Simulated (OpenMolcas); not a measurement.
**GeSiH3ClO: energy and gradient calculation**

The run: energy and gradient calculation of GeSiH3ClO, SMILES Cl[SiH]1[O][GeH2]1. Method and program: CASSCF/ANO-S-VDZP (OpenMolcas 26.06).

The geometry comes from this level: PBE0-D4/def2-TZVP.

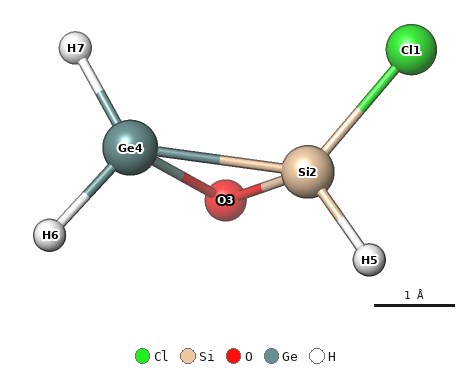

*The structure (ball-and-stick view, seen at a tilt; atoms are numbered from 1 in the order of the input). Sticks mark near contacts.*

## Input
```
* ClGeH3OSi CASSCF
&GATEWAY
Coord=geom.xyz
Basis=ANO-S-VDZP
Group=NoSym
RICD
&SEWARD
&RASSCF
FileOrb=$CurrDir/step2.RasOrb
Spin=1
Nactel=2 0 0
Inactive=36
Ras2=2
OrbListing=Nothing
&ALASKA
```

## File geom.xyz
```
7

Cl     0.946700    -2.488800     0.655700
Si    -0.269300    -1.038200    -0.101800
O      0.399800     0.013200    -1.157400
Ge     0.044800     1.152900     0.326900
H     -1.538000    -1.691900    -0.484400
H     -0.900200     2.274100    -0.128200
H      1.377500     1.710600     0.843500
```

Run on 1 thread of Intel Xeon @ 2.50GHz (Skylake/Cascade Lake), 96 GiB of memory available, shared host.

Launched with:
```bash
export MOLCAS_MEM=1860
pymolcas step8.input > step8.log
```

## The program's output
```
--- Start Module: gateway ---

                                              &GATEWAY

                       available to each process: 1.9 GB of memory, 1 thread

++    Symmetry information:
      ---------------------

                    Character Table for C1

                             E
                    a        1  x, y, xy, Rz, z, xz, Ry, yz, Rx, I
--

++    Basis set information:
      ----------------------

      Basis set label: CL.ANO-S...4S3P1D.

      Electronic valence basis set:
      ------------------
      Associated Effective Charge  17.000000 au
      Associated Actual Charge     17.000000 au
      Nuclear Model: Point charge

      Shell  nPrim  nBasis  Cartesian Spherical Contaminant
         s      13       4        X
         p      10       3        X
         d       4       1                 X

      Basis set label: SI.ANO-S...4S3P1D.

      Electronic valence basis set:
      ------------------
      Associated Effective Charge  14.000000 au
      Associated Actual Charge     14.000000 au
      Nuclear Model: Point charge

      Shell  nPrim  nBasis  Cartesian Spherical Contaminant
         s      13       4        X
         p      10       3        X
         d       4       1                 X

      Basis set label: O.ANO-S...3S2P1D.

      Electronic valence basis set:
      ------------------
      Associated Effective Charge   8.000000 au
      Associated Actual Charge      8.000000 au
      Nuclear Model: Point charge

      Shell  nPrim  nBasis  Cartesian Spherical Contaminant
         s      10       3        X
         p       6       2        X
         d       3       1                 X

      Basis set label: GE.ANO-S...5S4P2D.

      Electronic valence basis set:
      ------------------
      Associated Effective Charge  32.000000 au
      Associated Actual Charge     32.000000 au
      Nuclear Model: Point charge

      Shell  nPrim  nBasis  Cartesian Spherical Contaminant
         s      17       5        X
         p      15       4        X
         d       9       2                 X

      Basis set label: H.ANO-S...2S1P.

      Electronic valence basis set:
      ------------------
      Associated Effective Charge   1.000000 au
      Associated Actual Charge      1.000000 au
      Nuclear Model: Point charge

      Shell  nPrim  nBasis  Cartesian Spherical Contaminant
         s       7       2        X
         p       3       1        X
--

++    Molecular structure info:
      -------------------------

                    ************************************************
                    **** Cartesian Coordinates / bohr, angstrom ****
                    ************************************************

     Center  Label                x              y              z                     x              y              z
        1      CL1              1.789004      -4.703150       1.239093              0.946700      -2.488800       0.655700
        2      SI2             -0.508903      -1.961914      -0.192374             -0.269300      -1.038200      -0.101800
        3      O3               0.755513       0.024944      -2.187169              0.399800       0.013200      -1.157400
        4      GE4              0.084660       2.178665       0.617751              0.044800       1.152900       0.326900
        5      H5              -2.906399      -3.197228      -0.915383             -1.538000      -1.691900      -0.484400
        6      H6              -1.701131       4.297426      -0.242263             -0.900200       2.274100      -0.128200
        7      H7               2.603098       3.232566       1.593984              1.377500       1.710600       0.843500

                    ***************************************
                    *    InterNuclear Distances / bohr    *
                    ***************************************

               1 CL1           2 SI2           3 O3            4 GE4           5 H5            6 H6
    1 CL1      0.000000
    2 SI2      3.852772        0.000000
    3 O3       5.929777        3.086350        0.000000
    4 GE4      7.116898        4.260635        3.599463        0.000000
    5 H5       5.381113        2.792262        5.040776        6.340123        0.000000
    6 H6       9.766567        6.372067        5.298288        2.901348        7.620735        0.000000
    7 H7       7.985254        6.313338        5.291458        2.899356        8.831405        4.799179

               7 H7
    7 H7       0.000000

                    *******************************************
                    *    InterNuclear Distances / angstrom    *
                    *******************************************

               1 CL1           2 SI2           3 O3            4 GE4           5 H5            6 H6
    1 CL1      0.000000
    2 SI2      2.038799        0.000000
    3 O3       3.137903        1.633226        0.000000
    4 GE4      3.766100        2.254631        1.904754        0.000000
    5 H5       2.847562        1.477601        2.667464        3.355049        0.000000
    6 H6       5.168245        3.371952        2.803733        1.535327        4.032719        0.000000
    7 H7       4.225614        3.340875        2.800119        1.534273        4.673378        2.539616

               7 H7
    7 H7       0.000000

                    **************************************
                    *    Valence Bond Angles / degree    *
                    **************************************
                          Atom centers                 Phi
                      6 H6       4 GE4      7 H7       111.65
--

            Nuclear Potential Energy            422.33815933 au

--- Stop Module: gateway /rc=_RC_ALL_IS_WELL_ ---
--- Module gateway spent 2 seconds ---

--- Start Module: seward ---

                                              &SEWARD

                       available to each process: 1.9 GB of memory, 1 thread

               SEWARD will generate:
                  Multipole Moment integrals up to order  2
                  Kinetic Energy integrals
                  Nuclear Attraction integrals (point charge)
                  One-Electron Hamiltonian integrals
                  Velocity integrals
                  Orbital angular momentum around (  0.4147  -0.3434   0.3148 )
                  Velocity quadrupole around (  0.4147  -0.3434   0.3148 )
                  RI decomposed two-electron repulsion integrals stored Cholesky style
                   - acCD auxiliary basis
                   - CD Threshold:   1.00E-04

                   Integrals are discarded if absolute value <: 1.00E-14
                   Integral cutoff threshold is set to       <: 1.00E-16

            Nuclear Potential Energy            422.33815933 au

      Basis set specifications :
      Symmetry species         a
      Basis functions           92

--- Stop Module: seward /rc=_RC_ALL_IS_WELL_ ---
--- Module seward spent 2 seconds ---

--- Start Module: rasscf ---

                                              &RASSCF

                       available to each process: 1.9 GB of memory, 1 thread

      Header of the ONEINT file:
      --------------------------

      OrdInt status: non-squared

      Cartesian coordinates in angstrom:
      -----------------------------------------------------
      No.  Label        X            Y            Z
      -----------------------------------------------------
       1   CL1        0.94670000  -2.48880000   0.65570000
       2   SI2       -0.26930000  -1.03820000  -0.10180000
       3   O3         0.39980000   0.01320000  -1.15740000
       4   GE4        0.04480000   1.15290000   0.32690000
       5   H5        -1.53800000  -1.69190000  -0.48440000
       6   H6        -0.90020000   2.27410000  -0.12820000
       7   H7         1.37750000   1.71060000   0.84350000
      -----------------------------------------------------
      Nuclear repulsion energy =  422.33815933

++    Wave function specifications:
      -----------------------------

      Number of closed shell electrons          72
      Number of electrons in active shells       2
      Max number of holes in RAS1 space          0
      Max nr of electrons in RAS3 space          0
      Number of inactive orbitals               36
      Number of active orbitals                  2
      Number of secondary orbitals              54
      Spin quantum number                      0.0
      State symmetry                             1
--

++    Orbital specifications:
      -----------------------

      Symmetry species                           1
                                                 a
      Frozen orbitals                            0
      Inactive orbitals                         36
      Active orbitals                            2
      RAS1 orbitals                              0
      RAS2 orbitals                              2
      RAS3 orbitals                              0
      Secondary orbitals                        54
      Deleted orbitals                           0
      Number of basis functions                 92
--

++    CI expansion specifications:
      ----------------------------

      Number of CSFs                             3
      Number of spin combinations                3
      Number of determinants                     4
      Number of root(s) required                 1
      Root chosen for geometry opt.              1
      CI root used                               1

      highest root included in the CI            1
      max. size of the explicit Hamiltonian      3
--

++    Optimization specifications:
      ----------------------------

      RASSCF algorithm: LK RI/DF
      Maximum number of macro iterations       200
      Maximum number of SX iterations          100
      Threshold for RASSCF energy            1.000E-08
      Threshold for max MO rotation          1.000E-01
      Threshold for max BLB element          1.000E-04
      Level shift parameter                  5.000E-01
      Make Quasi-Newton update
--

      The MO-coefficients are taken from the file:
      step2.RasOrb
      Title: RASSCF average (pseudo-natural) orbitals

      Total molecular charge    0.00

      ************************************************************************************************************************
      *                                            Wave function control section                                             *
      ************************************************************************************************************************

                                         RASSCF iterations: Energy and convergence statistics
                                         ----------------------------------------------------

          iter iter root      energy       change     param      element    value   shift minimum  type update hh:mm:ss
 Nr of preliminary CI iterations:   1
      Total energies have been shifted. Add                -2000.00 au
        1   1    4    1  -900.52531704    0.00E+00  -2.30E-05   32  74 1  2.76E-06   0.07   0.00    SX    NO    0:00:00
        2   1    4    1  -900.52531704   -3.73E-10   1.73E-05   37  79 1 -1.45E-06   0.07   0.00    SX    NO    0:00:00
        3   1    3    1  -900.52531704   -1.49E-10  -1.31E-05   26  85 1  1.30E-06   0.07   0.00    SX    NO    0:00:00
        4   1    3    1  -900.52531704   -7.59E-11   1.00E-05   37  79 1 -8.62E-07   0.07   0.00    SX    NO    0:00:00
      Convergence after  4 iterations
        5   1    3    1  -900.52531704   -4.73E-11   1.00E-05   26  85 1  7.57E-07   0.07   0.00    SX    NO    0:00:00

      ************************************************************************************************************************
                                                      Wave function printout:
                       occupation of active orbitals, and spin coupling of open shells (u,d: Spin up or down)
      ************************************************************************************************************************

      Note: transformation to natural orbitals
      has been made, which may change the order of the CSFs.

      printout of CI-coefficients larger than  0.05 for root  1
      energy=   -2900.525317
      conf/sym  11     Coeff  Weight
             1  20   0.99453 0.98910
             3  02  -0.10441 0.01090

      Natural orbitals and occupation numbers for root  1
      sym 1:   1.978198   0.021802

      ************************************************************************************************************************
      *                                                    Final results                                                     *
      ************************************************************************************************************************

++    Final optimization conditions:
      ------------------------------

      Average CI energy                           -2900.52531704
      RASSCF energy for state  1                  -2900.52531704
      Super-CI energy                                -0.00000000
      RASSCF energy change                           -0.00000000
      Max change in MO coefficients               1.050E-05
      Max non-diagonal density matrix element     1.000E-05
      Maximum BLB matrix element                  7.566E-07
      (orbital pair  26,  85 in symmetry   1)
      Norm of electronic gradient            3.522E-06
--

      Final state energy(ies):
      ------------------------

::    RASSCF root number  1 Total energy:  -2900.52531704
      Von Neumann Entropy (Root   1) =  0.08671

      Mulliken population analysis for root number:  1
      -----------------------------------------------

++    Molecular charges:
      ------------------

      Mulliken charges per centre
      ---------------------------

                CL1     SI2     O3      GE4     H5      H6      H7
      Total   17.2509 13.4018  8.7202 31.3967  1.0458  1.1059  1.0787

      N-E     -0.2509  0.5982 -0.7202  0.6033 -0.0458 -0.1059 -0.0787

      Total electronic charge=   74.000000

      Total            charge=   -0.000000
--

      Expectation values of various properties for root number:  1
      -----------------------------------------------------------

++    Molecular properties:
      ---------------------

      Charge (e):
                      =   -0.0000
      Dipole Moment (debye):
      Origin of the operator (angstrom)=    0.2194   -0.1817    0.1666
                   X= -1.5501E+00               Y=  1.4531E+00               Z=  1.8506E+00           Total=  2.8176E+00
      Quadrupole Moment (debye*angstrom):
      Origin of the operator (angstrom)=    0.2194   -0.1817    0.1666
                  XX= -5.0036E+01              XY=  1.1872E+00              XZ=  1.1119E+00              YY= -4.8486E+01
                  YZ=  2.6843E+00              ZZ= -5.4021E+01
      In traceless form (debye*angstrom)
                  XX=  1.2177E+00              XY=  1.7809E+00              XZ=  1.6678E+00              YY=  3.5428E+00
                  YZ=  4.0265E+00              ZZ= -4.7605E+00
--

      LoProp population analysis for root number:  1
      -----------------------------------------------

++    LoProp analysis:
      ----------------

++    Static properties:
      ------------------

      LoProp Charges per center

                   CL1      SI2      O3       GE4      H5       H6       H7
      Nuclear     17.0000  14.0000   8.0000  32.0000   1.0000   1.0000   1.0000
      Electronic -17.3031 -13.0346  -8.9258 -31.4371  -1.1321  -1.0876  -1.0797

      Total       -0.3031   0.9654  -0.9258   0.5629  -0.1321  -0.0876  -0.0797
--

      Natural Bond Order analysis for root number:  1

++    Natural Bond Order analysis
      ---------------------------
      Based on LoProp computed density
      -------------------------------------------------------------------------------------
      Atom A       Atom B       Bond Order
        SI2          GE4            0.827
      -------------------------------------------------------------------------------------
      NBO located      1.654 electrons involved in    1 bonds.
      NBO located      0.999 non-bonded electrons on atom CL1
      NBO located      1.000 non-bonded electrons on atom CL1
      NBO located      1.000 non-bonded electrons on atom CL1
      NBO located      1.000 non-bonded electrons on atom CL1
      NBO located      1.000 non-bonded electrons on atom CL1
      NBO located      0.985 non-bonded electrons on atom SI2
      NBO located      0.998 non-bonded electrons on atom SI2
      NBO located      0.999 non-bonded electrons on atom SI2
      NBO located      1.000 non-bonded electrons on atom SI2
      NBO located      1.000 non-bonded electrons on atom SI2
      NBO located      0.999 non-bonded electrons on atom O3
      NBO located      0.995 non-bonded electrons on atom O3
      NBO located      0.988 non-bonded electrons on atom GE4
      NBO located      0.996 non-bonded electrons on atom GE4
      NBO located      1.002 non-bonded electrons on atom GE4
      NBO located      1.001 non-bonded electrons on atom GE4
      NBO located      0.999 non-bonded electrons on atom GE4
      NBO located      0.999 non-bonded electrons on atom GE4
      NBO located      0.999 non-bonded electrons on atom GE4
      NBO located      0.999 non-bonded electrons on atom GE4
      NBO located      1.000 non-bonded electrons on atom GE4
      NBO located      1.000 non-bonded electrons on atom GE4
      NBO located      1.000 non-bonded electrons on atom GE4
      NBO located      1.000 non-bonded electrons on atom GE4
      NBO located      1.000 non-bonded electrons on atom GE4
      NBO located      1.000 non-bonded electrons on atom GE4
      The remaining   11.554 electrons are to be considered as diffuse
--

--

      Average orbitals are written to the RASORB file
      Natural orbitals for root   1 are written to the RASORB.1 file
      Spin density orbitals for root   1 are written to the SPDORB.1 file

--- Stop Module: rasscf /rc=_RC_ALL_IS_WELL_ ---
--- Module rasscf spent 2 seconds ---

--- Start Module: alaska ---

                                              &ALASKA

                       available to each process: 1.9 GB of memory, 1 thread

                     Threshold for contributions to the gradient: 1.000E-07

                    ********************************************
                    * Symmetry Adapted Cartesian Displacements *
                    ********************************************

           Irreducible representation : a
           Basis function(s) of irrep: x, y, xy, Rz, z, xz, Ry, yz, Rx, I

 Basis Label        Type   Center Phase
   1   CL1          x         1     1
   2   CL1          y         1     1
   3   CL1          z         1     1
   4   SI2          x         2     1
   5   SI2          y         2     1
   6   SI2          z         2     1
   7   O3           x         3     1
   8   O3           y         3     1
   9   O3           z         3     1
  10   GE4          x         4     1
  11   GE4          y         4     1
  12   GE4          z         4     1
  13   H5           x         5     1
  14   H5           y         5     1
  15   H5           z         5     1
  16   H6           x         6     1
  17   H6           y         6     1
  18   H6           z         6     1
  19   H7           x         7     1
  20   H7           y         7     1
  21   H7           z         7     1

                     No automatic utilization of translational and rotational invariance of the energy is employed.

 RI-ERI gradients!

 **************************************************
 *              Molecular gradients               *
 **************************************************

  Irreducible representation: a
 ------------------------------------------------------------------------------------------
                              X                       Y                       Z
 ------------------------------------------------------------------------------------------
  CL1              -4.34031312917860E-03    4.88445416824135E-03   -2.65868603826469E-03
  SI2               9.27601507025066E-03    4.47205557116703E-03    4.90924986734598E-03
  O3               -7.06473149672426E-04    5.07627853033821E-04    1.88237685044612E-04
  GE4               3.99521351006404E-03   -6.46153316873210E-03    4.09368770174012E-03
  H5               -2.65580177787594E-03   -1.63852159323374E-03   -1.21117403415183E-03
  H6                4.04332417295983E-04    1.07964578032682E-03   -1.57016148256761E-03
  H7               -5.97297294080690E-03   -2.84372861060911E-03   -3.75115369925938E-03
 ------------------------------------------------------------------------------------------

--- Stop Module: alaska /rc=_RC_ALL_IS_WELL_ ---
--- Module alaska spent 7 seconds ---

.##################.
.# Happy landing! #.
.##################.

    Timing: Wall=15.61 User=14.60 System=1.00
```

## Summary

```tsv
quantity	value
outcome	converged
total energy	−2900.525317 hartree
CASSCF energy	−2900.525317 hartree
basis functions	92
largest force	0.587 eV/Å
wall time	16 s
peak memory	0.14 GiB
```
